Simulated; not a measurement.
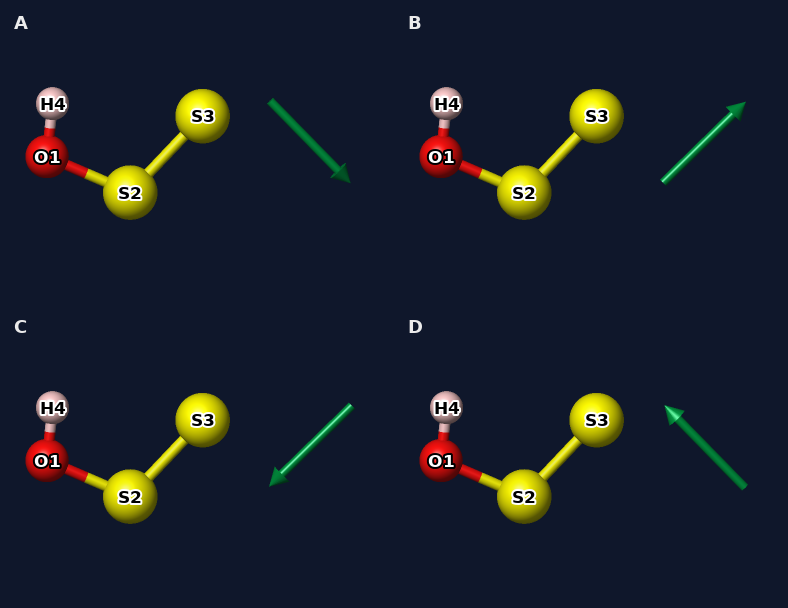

The same molecule four times, each with an arrow. Charge 0, doublet. The geometry was computed by an optimisation with PBE0-D4/def2-TZVP. No frequency run is at hand to confirm it as a minimum. Level of theory: UKS PBE0-D4/def2-TZVP.

Which arrow points along the dipole moment, from the negative to the positive end?

D. The dipole moment is 0.83 D; it points from the side of S2, S3 to the side of H4 (the outermost atoms at the two ends).

Cost: the PBE0-D4/def2-TZVP relaxation behind this (4 atoms in its input) needed 26 s of wall time on 2 threads of Arm Neoverse V2. The host was shared with other jobs. The program was a development build.
